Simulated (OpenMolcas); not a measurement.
# Multiconfigurational calculation, with input and output: Ce³⁺ complex

- system: Ce³⁺ with 6 ligands (O; octahedron, 2.619 Å), embedded in SrO by model potentials and point charges, whose field is part of the energies.
- method: state-averaged CASSCF, active space 1 electron in the shell 4f, basis ANO-RCC-VDZP on the metal and ANO-RCC-VDZP on the ligands, DKH2 scalar Hamiltonian, spin-orbit coupling by RASSI with atomic mean-field integrals (OpenMolcas)

### Input file
```
&GATEWAY
Basis set
Ce.ANO-RCC-VDZP.
Ce1 0.0 0.0 0.0 Angstrom
End of basis
Basis set
O.ANO-RCC-VDZP.
L1 2.619000 0.000000 0.000000 Angstrom
L2 0.000000 2.619000 0.000000 Angstrom
L3 0.000000 0.000000 2.619000 Angstrom
End of basis
Basis set
Sr.EMB-AIMP.Pascual.16s10p.1s1p.ECP.SrO.
PseudoCharge
* 3 symmetry-unique lattice sites within 7.6 angstrom
End of basis
Basis set
Sr.EMB-AIMP.Pascual.0s.0s.ECP.SrO.
PseudoCharge
* 24 symmetry-unique lattice sites within 7.6 angstrom
End of basis
Basis set
O.EMB-AIMP.Pascual.0s.0s.ECP.SrO.
PseudoCharge
* 16 symmetry-unique lattice sites within 7.6 angstrom
End of basis
Symmetry
XYZ
AngMom=0.0 0.0 0.0
AMFI
RICD
XField
1052 Angstrom 0
* Evjen-weighted lattice charges
&SEWARD
&RASSCF
FileOrb=start.orb
Symmetry=2
Spin=2
nActEl=1 0 0
Inactive=30 27
Ras2=0 7
CIRoot=7 7 1
SDav=7
CIMx=300
Iter=150 100
PrWF=0.3
OrbListing=Nothing
MaxOrb=0
LevShft=1.0
>>> COPY $Project.JobIph JOB001
&RASSI
NrOfJobIphs=1 7
1 2 3 4 5 6 7
IphNames
JOB001
EJob
SpinOrbit
DIPRint=1.0
SOCoupling=1000.0
Subsets=2
Property=9
'ANGMOM' 1 'ANGMOM' 2 'ANGMOM' 3 'MLTPL  1' 1 'MLTPL  1' 2 'MLTPL  1' 3
'AMFI' 1 'AMFI' 2 'AMFI' 3
SOProperty=3
'ANGMOM' 1 'ANGMOM' 2 'ANGMOM' 3
```

The file start.orb holds starting orbitals from an earlier step. A driver script formed the levels outside the program, from RASSI's spin-orbit matrix and the active-space energies, averaged over the components of each term or state.

Hardware: 1 thread of Arm Neoverse V1, 24 GiB of memory available, shared host.

Command:
```bash
OMP_NUM_THREADS=1 MOLCAS_MEM=2457 MOLCAS_PROJECT=a pymolcas a.inp > a.log  # once for each step of the input, in one work folder
```

### Output (extracts)
```
--- SEWARD ---
Basis set label: CE.ANO-RCC...7S6P4D2F1G.

      Electronic valence basis set:
      ------------------
      Associated Effective Charge  58.000000 au
      Associated Actual Charge     58.000000 au
      Nuclear Model: Point charge

      Shell  nPrim  nBasis  Cartesian Spherical Contaminant
         s      25       7        X
         p      22       6        X
         d      15       4                 X
         f      11       2                 X
         g       4       1                 X
                  Relativistic Douglas-Kroll-Hess integrals:
                    - DKH order of Hamiltonian: 2
                    - DKH order of Properties : 0
                  Atomic mean-field integrals
--- RASSCF ---
Wave function specifications:
      -----------------------------

      Number of closed shell electrons         114
      Number of electrons in active shells       1
      Max number of holes in RAS1 space          0
      Max nr of electrons in RAS3 space          0
      Number of inactive orbitals               57
      Number of active orbitals                  7
      Number of secondary orbitals             112
      Spin quantum number                      0.5
      State symmetry                             2
Orbital specifications:
      -----------------------

      Symmetry species                           1   2
                                                ag  au
      Frozen orbitals                            0   0
      Inactive orbitals                         30  27
      Active orbitals                            0   7
      RAS1 orbitals                              0   0
      RAS2 orbitals                              0   7
      RAS3 orbitals                              0   0
      Secondary orbitals                        60  52
      Deleted orbitals                           0   0
      Number of basis functions                 90  86
      Number of CSFs                             7
      Number of root(s) required                 7
      Iter CI   SX   CI       RASSCF       Energy    max ROT     max BLB   max BLB  Level Ln srch  Step   QN
          iter iter root      energy       change     param      element    value   shift minimum  type update
 Nr of preliminary CI iterations:   1
      Total energies have been shifted. Add                -9000.00 au
        1   1    9    0  -308.06598069    0.00E+00  -7.38E-02   26  68 2 -5.03E-01*  0.92   0.00    SX    NO
        2   1    9    0  -309.69252854   -1.63E+00* -7.30E-02   30  33 1  2.18E-01*  0.68   0.00    SX    NO
        3   1    9    0  -310.04380942   -3.51E-01*  4.57E-02   30  33 1  1.18E-01*  0.61   0.00    SX    NO
        4   1    9    0  -310.11490322   -7.11E-02* -2.58E-02   30  33 1  6.91E-02*  0.65   0.00    SX    NO
        5   1    8    0  -310.13559244   -2.07E-02*  2.67E-02   30  33 1  4.06E-02*  0.66   2.20    LS   YES
        6   1    8    0  -310.14435026   -8.76E-03*  6.63E-03   12  44 2 -9.64E-03*  0.69   1.16    QN   YES
        7   1    8    0  -310.14533384   -9.84E-04*  3.43E-03   15  49 2 -4.74E-03*  0.68   1.53    LS   YES
        8   1    8    0  -310.14546637   -1.33E-04* -1.56E-03   17  52 1 -3.27E-03*  0.68   1.02    QN   YES
        9   1    7    0  -310.14559563   -1.29E-04* -7.88E-04   20  34 1  1.32E-03*  0.68   1.51    LS   YES
       10   1    7    0  -310.14561229   -1.67E-05* -5.71E-04   13  49 1  1.48E-03*  0.68   1.01    QN   YES
       11   1    7    0  -310.14562985   -1.76E-05* -5.40E-04   20  34 1  7.91E-04*  0.68   1.95    LS   YES
       12   1    6    0  -310.14563532   -5.47E-06* -3.58E-04   12  48 1 -8.52E-04*  0.68   1.01    QN   YES
       13   1    6    0  -310.14563940   -4.07E-06* -3.64E-04   19  31 1  3.43E-04*  0.68   1.53    QN   YES
       14   1    6    0  -310.14564087   -1.47E-06*  1.67E-04   25  32 1  1.43E-04*  0.68   1.37    QN   YES
       15   1    5    0  -310.14564115   -2.86E-07* -4.66E-05   12  48 1  8.01E-05   0.68   1.39    QN   YES
       16   1    5    0  -310.14564120   -4.82E-08*  1.52E-05   12  48 1  2.38E-05   0.68   1.32    QN   YES
       17   1    4    0  -310.14564119    7.94E-09   4.09E-06   16  28 2 -7.60E-06   0.68   0.12    QN   YES
      Convergence after 17 iterations
       18   1    4    0  -310.14564118    1.39E-08*  4.09E-06   16  28 2 -3.47E-06   0.68   0.12    QN   YES
      Natural orbitals and occupation numbers for root  1
      sym 2:   0.000000   1.000000   0.000000   0.000000   0.000000   0.000000   0.000000
      Natural orbitals and occupation numbers for root  2
      sym 2:  -0.000000   0.000000   0.000000   0.000000   0.000000   1.000000  -0.000000
      Natural orbitals and occupation numbers for root  3
      sym 2:   1.000000   0.000000   0.000000   0.000000   0.000000   0.000000  -0.000000
::    RASSCF root number  1 Total energy:  -9310.15069989
::    RASSCF root number  2 Total energy:  -9310.14744436
::    RASSCF root number  3 Total energy:  -9310.14744436
::    RASSCF root number  4 Total energy:  -9310.14744436
::    RASSCF root number  5 Total energy:  -9310.14215176
::    RASSCF root number  6 Total energy:  -9310.14215176
::    RASSCF root number  7 Total energy:  -9310.14215176
--- RASSI ---
SPIN-FREE ENERGIES:
  (Shifted by EMIN (a.u.) =      -9310.1506998911)

 SF State       Relative EMIN(au)   Rel lowest level(eV)    D:o, cm**(-1)

     1             0.0000000000        0.0000000000              0.0000
     2             0.0032555299        0.0885874804            714.5062
     3             0.0032555299        0.0885874804            714.5062
     4             0.0032555299        0.0885874804            714.5062
     5             0.0085481333        0.2326065575           1876.0984
     6             0.0085481333        0.2326065575           1876.0984
     7             0.0085481333        0.2326065575           1876.0984
     Dipole printing threshold changed to   1.00000000E+00
Eigenvalues of complex Hamiltonian:
   -----------------------------------
  (Shifted by EMIN (a.u.) =      -9310.1506998911)

 SO State       Relative EMIN(au)   Rel lowest level(eV)    D:o, cm**(-1)

     1            -0.0044761266        0.0000000000              0.0000
     2            -0.0044761266        0.0000000000              0.0000
     3            -0.0001091780        0.1188307253            958.4344
     4            -0.0001091780        0.1188307253            958.4344
     5            -0.0001091780        0.1188307261            958.4344
     6            -0.0001091780        0.1188307261            958.4344
     7             0.0062055439        0.2906630610           2344.3557
     8             0.0062055439        0.2906630610           2344.3557
     9             0.0104216758        0.4053898548           3269.6897
    10             0.0104216758        0.4053898558           3269.6897
    11             0.0104216758        0.4053898548           3269.6897
    12             0.0104216758        0.4053898558           3269.6897
    13             0.0130565767        0.4770891627           3847.9836
    14             0.0130565767        0.4770891627           3847.9836
Weights of the five most important spin-orbit-free states for each spin-orbit state.

 SO State  Total energy (au)           Spin-free states, spin, and weights
 -------------------------------------------------------------------------------------------------------
    1        -0.004476       1 0.5  0.5810    2 0.5  0.1397    3 0.5  0.1397    4 0.5  0.1397    6 0.5  0.0000
    2        -0.004476       1 0.5  0.5810    2 0.5  0.1397    3 0.5  0.1397    4 0.5  0.1397    6 0.5  0.0000
    3        -0.000109       4 0.5  0.3445    5 0.5  0.2522    3 0.5  0.2262    6 0.5  0.1111    2 0.5  0.0373
    4        -0.000109       4 0.5  0.3435    5 0.5  0.2526    3 0.5  0.2279    6 0.5  0.1101    2 0.5  0.0367
    5        -0.000109       2 0.5  0.3681    7 0.5  0.2327    3 0.5  0.1791    6 0.5  0.1502    4 0.5  0.0608
    6        -0.000109       2 0.5  0.3687    7 0.5  0.2320    3 0.5  0.1775    6 0.5  0.1512    4 0.5  0.0619
    7         0.006206       1 0.5  0.4190    4 0.5  0.1937    3 0.5  0.1937    2 0.5  0.1937    6 0.5  0.0000
    8         0.006206       1 0.5  0.4190    4 0.5  0.1937    3 0.5  0.1937    2 0.5  0.1937    6 0.5  0.0000
    9         0.010422       7 0.5  0.3615    2 0.5  0.2372    6 0.5  0.2321    3 0.5  0.1162    4 0.5  0.0385
   10         0.010422       5 0.5  0.3909    4 0.5  0.2220    6 0.5  0.1731    3 0.5  0.1449    7 0.5  0.0440
   11         0.010422       7 0.5  0.3614    2 0.5  0.2363    6 0.5  0.2322    3 0.5  0.1164    4 0.5  0.0393
   12         0.010422       5 0.5  0.3909    4 0.5  0.2228    6 0.5  0.1733    3 0.5  0.1451    7 0.5  0.0438
```

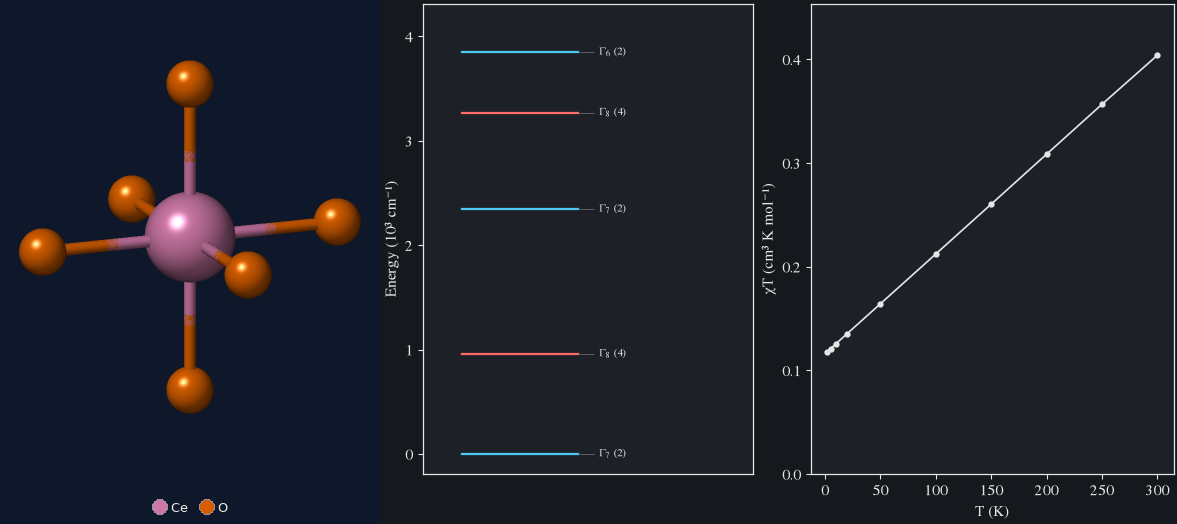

Figure 1. Ce³⁺ (4f) as a dopant in SrO, a cluster with its 6 nearest O²⁻ at 2.619 Å (octahedron) embedded in model potentials and point charges; the geometry was set, not optimised, and its levels and susceptibility. Labels give the representation in O, Td, D4 or D3 as the site allows (double group for half-integer spin) where it could be assigned and, in brackets, the degeneracy; spin-free states, where drawn, share the zero of the spin-orbit levels. Powder susceptibility by Van Vleck's formula. The ground level is Γ₇, a Kramers doublet, 100 % from states of spin multiplicity 2, effective J = 2.55, with |mJ| = 3/2 the largest share (82 %). Its principal g values are 1.11, 1.11 and 1.11, isotropic. The next level lies at 958 cm⁻¹ (Γ₈). The lowest J multiplet spreads over 958 cm⁻¹. χT is 0.118 cm³ K mol⁻¹ at 2 K and 0.404 at 300 K, an effective moment of 1.80 μB. The active orbitals hold 99 to 100 % metal character (Löwdin), and the Mulliken charge of the metal is +2.16.

### Results in brief

| quantity | value |
| --- | --- |
| outcome | converged |
| energy of the lowest spin-free term | −9310.15070 hartree |
| energy of the lowest spin-orbit level | −9310.15518 hartree |
| largest spread among components of a term | 0.0 cm⁻¹ |
| wall time | 21 s |
| peak memory | 0.6 GiB |

### Notes

Caveats: the geometry is set by hand, with no relaxation.
